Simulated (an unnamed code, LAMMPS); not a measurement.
# An extra electron or hole in glassy 63GeO2-33Na2O-3Sc2O3 (mol %) (92 atoms), part 2 of 4

Does an extra electron or hole in glassy 63GeO2-33Na2O-3Sc2O3 (mol %) (92 atoms) stay spread out, or do the atoms trap it?

unnamed code; Kohn-Sham DFT, PBE, PAW (set soft_2), plane waves.

The cell: 19 Ge, 20 Na, 2 Sc and 51 O. The quench rate of 25 K/ps far exceeds what a furnace or splat quench reaches. The starting topology of bonds comes from the classical model. The Brillouin zone is sampled at Γ only, in a cell whose shortest periodic width is 11 Å.

So far. Step 2 (Single point at the start): The r.m.s. force at the start is 0.89 eV/Å. Step 3 (Relaxation): The relaxation converged after 15 steps, 8.19 eV below its start, with a largest force component of 0.028 eV/Å.

**4. Single point at the relaxed geometry**

One more single point at the end of the walk gives the fuller output and checks the residual forces.

Contents of input.yaml:

```yaml
crystal:
  lattice:
    - [10.93102, 0.0, 0.0]
    - [0.0, 10.93102, 0.0]
    - [0.0, 0.0, 10.93102]
  atoms:
    - { symbol: Ge, position: [0.74397, 0.53353, 0.62631] }
    - { symbol: Ge, position: [0.23034, 0.05253, 0.79596] }
    - { symbol: Ge, position: [0.43516, 0.9546, 0.21066] }
    - { symbol: Ge, position: [0.80654, 0.40906, 0.17445] }
    - { symbol: Ge, position: [0.14356, 0.98486, 0.26218] }
    - { symbol: Ge, position: [0.49125, 0.04093, 0.91261] }
    [... 80 atom lines left out ...]
    - { symbol: O, position: [0.18538, 0.03515, 0.63433] }
    - { symbol: O, position: [0.7878, 0.90127, 0.75684] }
    - { symbol: O, position: [0.07533, 0.67526, 0.99001] }
    - { symbol: O, position: [0.50292, 0.21205, 0.93391] }
    - { symbol: O, position: [0.201, 0.90894, 0.85236] }
    - { symbol: O, position: [0.39503, 0.07251, 0.77765] }
kpoints:
  mp_grid: { grid: [1, 1, 1] }
hamiltonian:
  xc: pbe
scf:
  occupations: { method: gaussian, width: 0.025 }
output:
  forces: true
  stress: true
  populations: true
  dos:
    method: { smearing: { sigma: 0.1 } }
    de: 0.1
    projected: { site_lists: { Ge: [Ge], Na: [Na], O: [O], Sc: [Sc] } }
  eigenvalues: true
  write_density: true
  write_potential: true
  volumetric_format: npy
  elf: true
```

The run is started by

```console
$ dft run input.yaml --threads 4 --pin off --max-ram 8192MiB --backend cpu --events-out ev --progress --plain --runs-dir out
```

Numbers of over 12 decimals in the logs are rounded to 6 here.

Output:

```text
[...]
Crystal: 92 atoms, lattice volume = 1306.117 Å³
Basis set: ecut = 420 eV, 25533 PW (Γ), exchange–correlation on 150×150×150 points (8 copies of the dense FFT grid, shifted against one another)
Bands: 479, of which v1, the nominal top of the filled ones, is band 387 counted from 1 (386 counted from 0)
Symmetry: 1 space group operations
[...]
k-points: 1
[...]
SCF iter   1: F=—  HF=-144577.510629 eV  |F-HF|=—  |Δ(HF+E_count)|=         —  Δρ=2.06e-3  dr2=6.68e-2  ethr=1.77e-3  ⟨swp⟩=6.0  Hψ=1833  notcnv=0  defer=69
[...]
SCF iter  10: F=-144577.510646 eV  HF=-144577.510646 eV  |F-HF|=5.01e-9  |Δ(HF+E_count)|=   6.25e-8  Δρ=1.35e-6  dr2=2.51e-8  ethr=1.29e-11  ⟨swp⟩=13.0  Hψ=3264  notcnv=0
SCF 1 converged in 10 iterations: F = -144577.510646 eV  dr2 = 2.51e-8
[...]
WARN: The input density's exchange-correlation potential varies sharply where the density is thin. Do not read a vacuum level from v_tot or v_xc, or from such a field of the output density. On a cell that repeats whose density bears no net charge and no dipole along the vacuum's axis use v_es (v_loc + v_h of the components); [...]
SCF converged after 10 iterations
Free energy (F): -144577.510646 eV
[...]
Internal energy: -144577.510646 eV  (E = F + TS)
E sigma→0 (E₀):  -144577.510646 eV
Fermi energy:    5.448912 eV
[...]
--- Forces (eV/Å), atoms counted from 1 ---
  atom   1  Ge     0.01932899    -0.02535686    -0.00616613
  atom   2  Ge    -0.00905709     0.00211924    -0.00209144
  atom   3  Ge    -0.01937660    -0.01088810    -0.01122205
  atom   4  Ge     0.00205849     0.00934749     0.00311784
  atom   5  Ge    -0.01232213     0.01906390    -0.00463932
  atom   6  Ge    -0.00335940     0.00638145     0.00635921
  atom   7  Ge     0.00119736    -0.00501605    -0.00243647
  atom   8  Ge    -0.00230042    -0.00336620    -0.00947125
  atom   9  Ge    -0.00700215    -0.00052801    -0.00727931
  atom  10  Ge     0.00641622    -0.00768524    -0.00134701
  atom  11  Ge    -0.00829764    -0.01053824    -0.01449881
  atom  12  Ge    -0.01384601     0.00761561     0.01070971
  atom  13  Ge     0.01097923     0.00997282    -0.01399971
  atom  14  Ge    -0.00147424     0.00352841    -0.00346717
[...]
atom  91  O      0.00361014     0.00027864    -0.00231142
  atom  92  O      0.00439966    -0.00149032    -0.00155503
  max |Σ_I F_I| component: 7.13e-5 eV/Å
--- Stress (GPa, compression-positive) ---
        0.212678       0.583376      -0.429797
        0.583376      -0.965088      -0.063268
       -0.429797      -0.063268       0.671799
  P = ⅓ Tr σ = -0.0269 GPa (-0.269 kbar)
--- Band table (eV) ---
[...]
--- Löwdin populations: 92 sites ---
  site symbol       q [e]
     0     Ge     12.5690
     1     Ge     12.5827
     2     Ge     12.5552
[...]
91      O      6.7762
  spilling = 0.004446 (of n_electrons = 774.000000)
```

The job ended after 13 s (4 threads of Intel Xeon 6975P-C (Granite Rapids), shared host; peak memory 2 GiB; 48 s of CPU time).

The program notes that the exchange-correlation potential is rough where the density is thin.

Numbers from this run:

- free energy: -144577.5106 eV
- free energy per atom: -1571.4947 eV/atom
- SCF cycles: 10
- pressure: -0.02687 GPa
- r.m.s. force component: 0.00739 eV/Å
- longest force: 0.04354 eV/Å
- Fermi energy: 5.449 eV
- gap (highest filled to lowest empty level): 2.029 eV
- spilling of the projection: 0.004446

Löwdin charges by element and coordination (they lack the spilled electrons, 0.037 e an atom on average):

| element | coordination | atoms | mean charge (e) | spread | least | most |
| --- | --- | --- | --- | --- | --- | --- |
| Ge | all | 19 | 1.45 | 0.0308 | 1.40 | 1.51 |
| Ge | 4 | 15 | 1.45 | 0.0337 | 1.40 | 1.51 |
| Ge | 5 | 4 | 1.45 | 0.0147 | 1.44 | 1.48 |
| Na | all | 20 | 0.789 | 0.0124 | 0.764 | 0.818 |
| Na | 3 | 4 | 0.807 | 0.0086 | 0.794 | 0.818 |
| Na | 4 | 7 | 0.789 | 0.0078 | 0.780 | 0.805 |
| Na | 5 | 8 | 0.780 | 0.0075 | 0.764 | 0.787 |
| Na | 6 | 1 | 0.786 | 0 | 0.786 | 0.786 |
| O | all | 51 | -0.830 | 0.0691 | -0.965 | -0.736 |
| O | 2 | 7 | -0.749 | 0.0081 | -0.759 | -0.736 |
| O | 3 | 21 | -0.804 | 0.0408 | -0.921 | -0.753 |
| O | 4 | 16 | -0.858 | 0.062 | -0.955 | -0.781 |
| O | 5 | 7 | -0.924 | 0.0418 | -0.965 | -0.841 |
| Sc | all | 2 | 1.23 | 0.0488 | 1.18 | 1.27 |

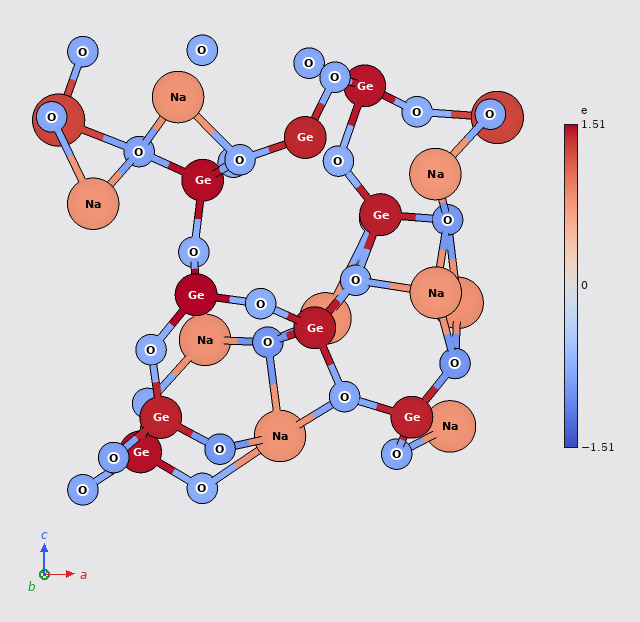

Atoms coloured by Löwdin charge. Drawn is a slice 5 Å thick, seen along the normal of the ac plane. Bonds to atoms that aren't drawn are left out.

Density of states as counts of states in windows of 1 eV (from the Fermi level), total and the larger projections:

| from (eV) | to (eV) | total | O p | Ge p | Ge s | Sc d |
| --- | --- | --- | --- | --- | --- | --- |
| -10 | -9 | 10.3 | 5.7 | 0.5 | 3.2 | 0.0 |
| -9 | -8 | 10.3 | 5.9 | 0.7 | 2.7 | 0.0 |
| -8 | -7 | 10.1 | 6.0 | 0.8 | 2.1 | 0.0 |
| -7 | -6 | 16.6 | 11.7 | 3.3 | 0.8 | 0.1 |
| -6 | -5 | 32.0 | 23.6 | 5.6 | 0.6 | 0.3 |
| -5 | -4 | 37.1 | 29.7 | 4.3 | 0.3 | 0.3 |
| -4 | -3 | 60.5 | 53.8 | 2.2 | 0.2 | 1.0 |
| -3 | -2 | 77.1 | 72.8 | 1.1 | 0.1 | 0.7 |
| -2 | -1 | 46.9 | 45.1 | 0.5 | 0.0 | 0.2 |
| -1 | 0 | 1.2 | 1.2 | 0.0 | 0.0 | 0.0 |
| 0 | 1 | 0.5 | 0.1 | 0.0 | 0.1 | 0.0 |
| 1 | 2 | 1.5 | 0.2 | 0.0 | 0.3 | 0.0 |
| 2 | 3 | 8.2 | 2.4 | 0.7 | 2.8 | 0.2 |
| 3 | 4 | 21.5 | 4.3 | 1.8 | 4.5 | 6.3 |
| 4 | 5 | 22.5 | 4.9 | 2.7 | 4.2 | 5.2 |

Between -26 and -10 eV lie 416 more states.

The stored curve holds about 718 of the 774 electrons; the rest, give or take the few that broadening carries across the Fermi level, lie in deeper levels below its range.

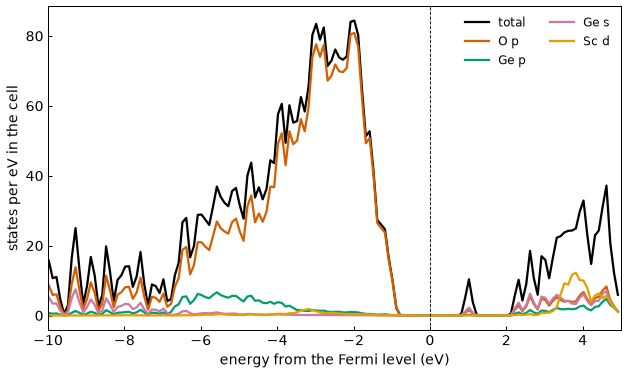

Total and projected density of states, with the broadening of the input.

The levels nearest the highest filled one (over half full), pooled over k-points and spins:

| level less the highest filled one (eV) | occupation |
| --- | --- |
| -0.459 | 2 |
| -0.324 | 2 |
| -0.307 | 2 |
| -0.172 | 2 |
| -0.154 | 2 |
| 0 | 2 |
| 2.03 | 0 |
| 3.32 | 0 |
| 3.61 | 0 |
| 3.68 | 0 |
| 3.95 | 0 |
| 4.01 | 0 |

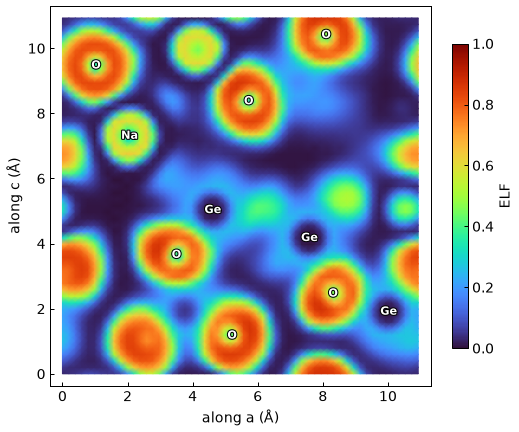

ELF in the ac plane at fractional y = 0.392, with atoms of Ge and Na and O within 0.2 Å of it. It is the smooth field of the valence electrons, not physical close to the nuclei. The map starts off the cell's origin, so that atoms lie inside it.

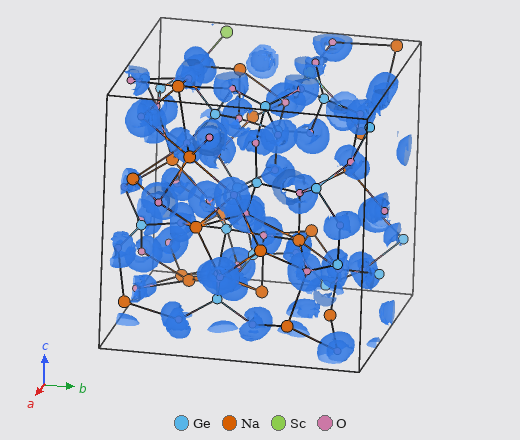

Surface of ELF = 0.8. Bonds to atoms that aren't drawn are left out.

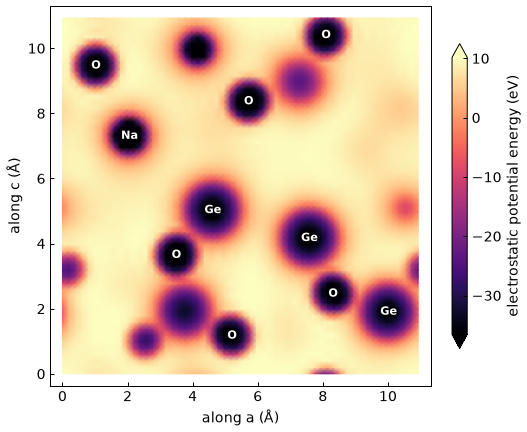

Electrostatic potential energy in the ac plane at fractional y = 0.392, with atoms of Ge and Na and O within 0.2 Å of it. With pseudopotentials it is smooth inside the atoms' cores, unlike the true potential. The map starts off the cell's origin, so that atoms lie inside it.

The highest filled and lowest empty levels differ by 2.03 eV (at Γ alone); a semilocal functional tends to put such gaps too low. In a disordered cell it changes from sample to sample, and tail or defect levels can set it. Mean Löwdin charges: Ge +1.45, Na +0.79, O -0.83, Sc +1.23 e (they miss 0.44 % of the electrons, so they add up to more than the cell's charge).

**5. An extra electron, atoms held**

The electron count changes by one with the atoms held: a vertical process, on a uniform background, with spin and a narrow Fermi–Dirac smearing. Its energy against the neutral cell hangs on the program's zero of potential.

Contents of input.yaml:

```yaml
crystal:
  lattice:
    - [10.93102, 0.0, 0.0]
    - [0.0, 10.93102, 0.0]
    - [0.0, 0.0, 10.93102]
  atoms:
    [... the 92 atom lines of step 4 ...]
total_charge: -1
kpoints:
  mp_grid: { grid: [1, 1, 1] }
hamiltonian:
  xc: pbe
scf:
  occupations: { method: fermi_dirac, width: 0.01 }
  lower_state_search: "off"
output:
  forces: true
  stress: true
  populations: true
  dos:
    method: { smearing: { sigma: 0.15 } }
    de: 0.1
    projected: { site_lists: { Ge: [Ge], Na: [Na], O: [O], Sc: [Sc] } }
  eigenvalues: true
  write_density: true
  write_potential: true
  volumetric_format: npy
magnetization:
  spin_polarized: true
  initial_magnetization: 1
```

Output:

```text
[...]
Crystal: 92 atoms, lattice volume = 1306.117 Å³
Basis set: ecut = 420 eV, 25533 PW (Γ), exchange–correlation on 150×150×150 points (8 copies of the dense FFT grid, shifted against one another)
Bands: 480, of which v1, the nominal top of the filled ones, is band 388 counted from 1 (387 counted from 0)
Symmetry: 1 space group operations
[...]
k-points: 1
[...]
Starting moments: Σ|m| = 1 μB on 92 of 92 sites
[...]
SCF iter   1: F=—  HF=-144614.201793 eV  |F-HF|=—  |Δ(HF+E_count)|=         —  Δρ=5.85e-2 (↑5.85e-2 ↓5.45e-2)  dr2=3.75e2  dr2_m=4.10e-1  M=1.000 μB ∫|m|=1.074 μB  β_m=1.00  ethr=3.10e-3  ⟨swp⟩=6.0  Hψ=3172  notcnv=0  defer=126
[...]
spin=Collinear: Resta preconditioning applied to the charge; magnetization (m = ρ↑ − ρ↓) channel mixes plain (no charge-response kernel on spin).
SCF iter   2: F=—  HF=-144591.474619 eV  |F-HF|=—  |Δ(HF+E_count)|=         —  Δρ=3.40e-2 (↑3.40e-2 ↓3.21e-2)  dr2=5.79e1  dr2_m=2.24e-1  M=0.062 μB ∫|m|=0.137 μB  β_m=0.30  ethr=3.10e-3  ⟨swp⟩=3.0  Hψ=1861  notcnv=0  defer=172
[...]
spin=Collinear: Kerker preconditioning applied to the charge; magnetization (m = ρ↑ − ρ↓) channel mixes plain (no charge-response kernel on spin).
SCF iter   3: F=—  HF=-144583.019147 eV  |F-HF|=—  |Δ(HF+E_count)|=    8.46e0  Δρ=2.33e-2 (↑2.33e-2 ↓2.19e-2)  dr2=3.38e1  dr2_m=1.13e-1  M=0.061 μB ∫|m|=0.115 μB  β_m=0.30  ethr=3.10e-3  ⟨swp⟩=2.0  Hψ=1850  notcnv=0  defer=172
[...]
SCF iter   7: F=—  HF=-144571.173417 eV  |F-HF|=—  |Δ(HF+E_count)|=   4.60e-1  Δρ=2.92e-3 (↑2.92e-3 ↓2.72e-3)  dr2=8.60e-1  dr2_m=7.07e-3  M=0.049 μB ∫|m|=0.069 μB  β_m=0.30  ethr=3.12e-4  ⟨swp⟩=5.0  Hψ=1552  notcnv=0  defer=172
[...]
spin-set hold released at iteration 7 (site moments contracting): the magnetisation degrees of freedom join the quasi-Newton model from the next iteration; the mixer history was flushed
SCF iter   8: F=—  HF=-144571.160427 eV  |F-HF|=—  |Δ(HF+E_count)|=   1.30e-2  Δρ=2.05e-3 (↑2.05e-3 ↓1.95e-3)  dr2=7.10e-1  dr2_m=3.67e-3  M=0.047 μB ∫|m|=0.063 μB  β_m=0.65  ethr=1.11e-4  ⟨swp⟩=2.0  Hψ=1114  notcnv=0  defer=174
[...]
SCF iter  29: F=-144571.058106 eV  HF=-144571.058106 eV  |F-HF|=1.95e-8  |Δ(HF+E_count)|=   1.85e-8  Δρ=4.46e-7 (↑4.46e-7 ↓4.43e-7)  dr2=4.45e-8  dr2_m=3.26e-12  M=-0.000 μB ∫|m|=0.000 μB  ethr=1.29e-11  ⟨swp⟩=14.0  Hψ=6540  notcnv=0
WARN: the starting moments were not kept: the SCF closed with an absolute magnetisation of 8.4e-5 μB, where they sum to 1 μB in size (92 sites). That is at most 0.1 of that sum. Measured as dr2_m measures the in/out step, that magnetisation stands 7.9e-11 eV from none, [...]
SCF 1 converged in 29 iterations: F = -144571.058106 eV  dr2 = 4.45e-8
[...]
SCF converged after 29 iterations
Magnetization: -0.0001 μB (387.5000 up, 387.5000 down)
Absolute magnetization: 0.0001 μB (∫|ρ↑−ρ↓|, with the PAW one-centre terms)
[...]
Per-site moments (μB) at R_I (Å): [(-2.2420433239372278e-7, 0.717254), (-1.2434744146720964e-7, 0.708076), (-3.2340510561788617e-7, 0.713922), (-1.3102498954727062e-7, 0.714481), (-4.0239134353016125e-7, [...]
Free energy (F): -144571.058106 eV
[...]
Internal energy: -144571.044243 eV  (E = F + TS)
E sigma→0 (E₀):  -144571.051175 eV
Entropy (-TS):   -0.013863 eV (-0.151 meV/atom)
Fermi energy:    6.467212 eV
[...]
--- Forces (eV/Å), atoms counted from 1 ---
  atom   1  Ge    -0.05707009     0.03483117    -0.01291540
  atom   2  Ge     0.10156097     0.00304757    -0.05495934
  atom   3  Ge    -0.04577706    -0.00165684    -0.02064444
  atom   4  Ge    -0.07235431     0.04738585    -0.01893964
  atom   5  Ge     0.04480982    -0.07506896     0.05653983
  atom   6  Ge     0.02000868    -0.05973427    -0.03048388
  atom   7  Ge    -0.07034875     0.02744402    -0.01166169
  atom   8  Ge     0.01204542     0.00790524    -0.05086634
  atom   9  Ge     0.02467036     0.01099591    -0.02147094
  atom  10  Ge     0.11327781     0.01199606    -0.03472796
  atom  11  Ge    -0.02221289    -0.01749636    -0.10834203
  atom  12  Ge    -0.01022532     0.00635373     0.02613137
  atom  13  Ge     0.08232776     0.11431007    -0.07844993
  atom  14  Ge    -0.10217342    -0.01644982    -0.03986941
[...]
atom  91  O     -0.03814297    -0.01579435     0.02600614
  atom  92  O     -0.13898445     0.05344522    -0.13479799
  max |Σ_I F_I| component: 2.21e-4 eV/Å
--- Stress (GPa, compression-positive) ---
        0.604641       0.583334      -0.390098
        0.583334      -0.588821      -0.043317
       -0.390098      -0.043317       1.026061
  P = ⅓ Tr σ = 0.3473 GPa (3.473 kbar)
--- Band table (eV) ---
[...]
--- Löwdin populations: 92 sites ---
  site symbol       q [e]    m [muB]
     0     Ge     12.5797    -0.0000
     1     Ge     12.5907    -0.0000
     2     Ge     12.5693    -0.0000
[...]
91      O      6.7831    -0.0000
  spilling = 0.004472 (of n_electrons = 775.000000)
```

Wall time 45 s (4 threads); peak memory 3.3 GiB.

The program notes that starting moments were not kept.

An extra electron, atoms held: the energy stands 6.45 eV above that of the reference. An odd electron should give 1 μB; this run ended with the carrier shared between both spins.

The levels nearest the highest filled one (over half full), pooled over k-points and spins:

| level less the highest filled one (eV) | occupation |
| --- | --- |
| -2.04 | 1 |
| -2.04 | 1 |
| 0 | 0.5 |
| 0 | 0.5 |
| 1.33 | 0 |
| 1.33 | 0 |
| 1.58 | 0 |
| 1.58 | 0 |

**6. An extra electron, atoms relaxed**

The atoms now respond to the charge; the energy gained comes from screening by the atoms, from trapping if the charge localises, and from any strain left in the reference.

input.yaml, the sections that differ from step 5:

```yaml
output:
  forces: true
relax:
  f_tol: 0.05
  max_steps: 90
# crystal, total_charge, kpoints, hamiltonian, scf, magnetization: as in step 5
```

Output:

```text
[...]
Crystal: 92 atoms, lattice volume = 1306.117 Å³
Basis set: ecut = 420 eV, 25533 PW (Γ), exchange–correlation on 150×150×150 points (8 copies of the dense FFT grid, shifted against one another)
Bands: 480, of which v1, the nominal top of the filled ones, is band 388 counted from 1 (387 counted from 0)
Symmetry: 1 space group operations
[...]
k-points: 1
[...]
Starting moments: Σ|m| = 1 μB on 92 of 92 sites
[...]
SCF iter   1: F=—  HF=-144614.201792 eV  |F-HF|=—  |Δ(HF+E_count)|=         —  Δρ=5.85e-2 (↑5.85e-2 ↓5.45e-2)  dr2=3.75e2  dr2_m=4.10e-1  M=1.000 μB ∫|m|=1.074 μB  β_m=1.00  ethr=3.10e-3  ⟨swp⟩=6.0  Hψ=3172  notcnv=0  defer=126
[...]
SCF iter   9: F=—  HF=-144571.155810 eV  |F-HF|=—  |Δ(HF+E_count)|=   4.62e-3  Δρ=9.17e-4 (↑9.17e-4 ↓9.12e-4)  dr2=4.21e-1  dr2_m=2.26e-5  M=0.042 μB ∫|m|=0.047 μB  β_m=0.80  ethr=9.16e-5  ⟨swp⟩=3.0  Hψ=1534  notcnv=0  defer=174
[...]
SCF iter  18: F=—  HF=-144571.058105 eV  |F-HF|=—  |Δ(HF+E_count)|=   2.29e-5  Δρ=2.20e-5 (↑2.18e-5 ↓2.20e-5)  dr2=7.41e-5  dr2_m=1.69e-8  M=0.004 μB ∫|m|=0.005 μB  β_m=0.91  ethr=2.08e-8  ⟨swp⟩=2.0  Hψ=1152  notcnv=0  defer=174
SCF iter  19: F=-144571.058086 eV  HF=-144571.058108 eV  |F-HF|=2.24e-5  |Δ(HF+E_count)|=   3.74e-6  Δρ=1.74e-5 (↑1.74e-5 ↓1.71e-5)  dr2=4.07e-5  dr2_m=7.20e-9  M=0.003 μB ∫|m|=0.004 μB  ethr=8.06e-9  ⟨swp⟩=3.0  Hψ=2122  notcnv=0
[...]
SCF 1 converged in 19 iterations: F = -144571.058086 eV  dr2 = 4.07e-5
[...]
relax step   1: F+E_penalty+E_count = -144571.05808597 eV  Δ(F+E_penalty+E_count) = +0.000e0 eV  max|allowed force component| = 2.281e-1 eV/Å  Δτ_max = 0.0000 Å  (19 SCF iters, dr2 threshold 6.25e-5 eV, accepted)
[...]
relax step   2: F+E_penalty+E_count = -144571.07852986 eV  Δ(F+E_penalty+E_count) = -2.044e-2 eV  max|allowed force component| = 1.061e-1 eV/Å  Δτ_max = 0.0250 Å  (7 SCF iters, dr2 threshold 3.25e-6 eV, accepted)
[...]
relax step   3: F+E_penalty+E_count = -144571.08859032 eV  Δ(F+E_penalty+E_count) = -1.006e-2 eV  max|allowed force component| = 3.827e-2 eV/Å  Δτ_max = 0.0259 Å  (8 SCF iters, accepted)
SCF converged after 8 iterations
Magnetization: 0.0001 μB (387.5001 up, 387.4999 down)
Absolute magnetization: 0.0001 μB (∫|ρ↑−ρ↓|, with the PAW one-centre terms)
[...]
Per-site moments (μB) at R_I (Å): [(2.99942675115503e-7, 0.718662), (1.6265631020592248e-7, 0.708763), (4.6129901918639465e-7, 0.715804), (1.8601385866123304e-7, 0.715439), (5.573089390582972e-7, 0.728469), [...]
Free energy (F): -144571.088590 eV
[...]
Internal energy: -144571.074727 eV  (E = F + TS)
E sigma→0 (E₀):  -144571.081659 eV
Entropy (-TS):   -0.013863 eV (-0.151 meV/atom)
Fermi energy:    6.410222 eV
[...]
Σ components = -144571.088590   (vs F -144571.088590, Δ=0.00e0)
--- Forces (eV/Å), atoms counted from 1 ---
  atom   1  Ge     0.03587087    -0.00802411    -0.02736312
  atom   2  Ge     0.00265209     0.00279414     0.00037898
  atom   3  Ge    -0.01492794    -0.01209117    -0.01850900
  atom   4  Ge     0.01129225    -0.00404118    -0.00465442
[...]
atom  92  O     -0.00045031     0.00304457     0.00171779
  max |Σ_I F_I| component: 1.80e-4 eV/Å
--- Relaxed structure (3 steps of the walk, 3 accepted, 0 SCFs on fresh bases) ---
  F+E_penalty+E_count = -144571.08859032 eV   max|allowed force component| = 3.827e-2 eV/Å
  atoms:
    - { symbol: Ge, position: [0.744010, 0.534052, 0.625902] }
    - { symbol: Ge, position: [0.230034, 0.052593, 0.795226] }
    - { symbol: Ge, position: [0.434630, 0.954239, 0.211150] }
    - { symbol: Ge, position: [0.806992, 0.409127, 0.174734] }
[...]
- { symbol: O, position: [0.394350, 0.073606, 0.776848] }
```

Run time: 48 s. Hardware: 4 threads; peak memory 3.3 GiB.

The relaxation converged after 3 steps, 0.0305 eV below its start, with a largest force component of 0.038 eV/Å.

An extra electron, atoms relaxed: the energy stands 6.42 eV above that of the reference. An odd electron should give 1 μB; this run ended with the carrier shared between both spins.

(Continued in part 3 of 4.)

[Logs are printed without paths, hosts, clocks, repeated set-up lines and the standing remarks that a program may print on its own settings, such as how far it seeks lower states.]

[Hosts, paths, dates, database ids (printed as entryN), source tags and the programs' standing remarks are cut or masked in the printed files.]
